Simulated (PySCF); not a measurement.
```xyz
15
charge 0, multiplicity 1
C    -1.7769   -0.9166    0.0203
Si   -1.6025    0.9395    0.1828
O    -0.0110    1.3895    0.2095
Si    1.6239    1.1478    0.1367
C     2.0341   -0.6744    0.0187
H    -2.8417   -1.1997    0.0071
H    -1.2977   -1.4377    0.8637
H    -1.3186   -1.2793   -0.9129
H    -2.2490    1.4042    1.4474
H    -2.2714    1.6147   -0.9707
H     2.2447    1.7316    1.3642
H     2.1623    1.8675   -1.0577
H     1.6625   -1.2242    0.8973
H     3.1255   -0.8167   -0.0341
H     1.5898   -1.1254   -0.8822
```

What structure does this define?

Formula C₂H₁₀OSi₂. SMILES: `C[SiH2]O[SiH2]C`. It has no ring. Among its groups: Si–H bond, Si–O bond. Coordination: 2 C tetrahedral; 2 Si tetrahedral; 1 O bent.

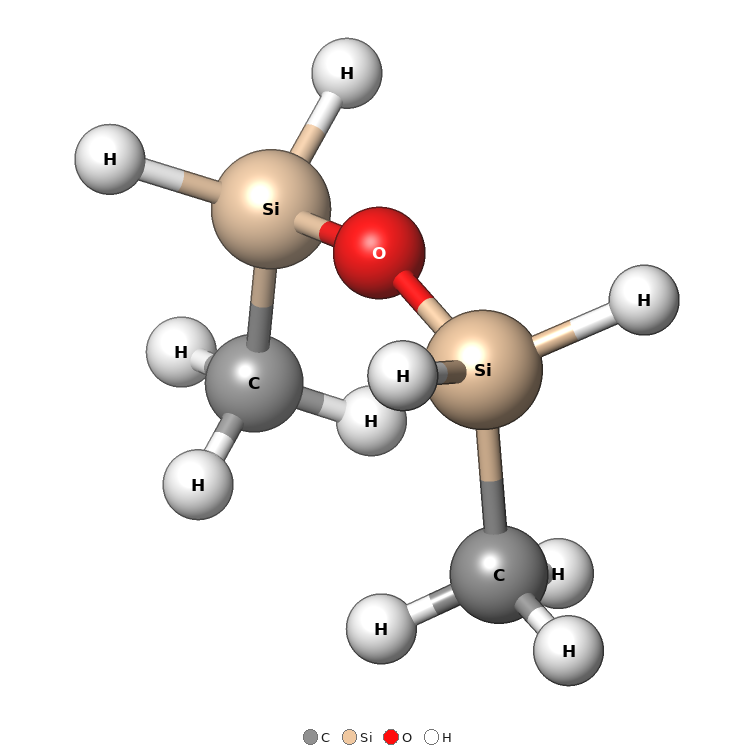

Simulated data, not a measurement (program: PySCF).

Time and hardware: the TDDFT wB97X-D/def2-SVPD run behind this (15 atoms in its input) needed 62 s on one thread (processor not recorded).
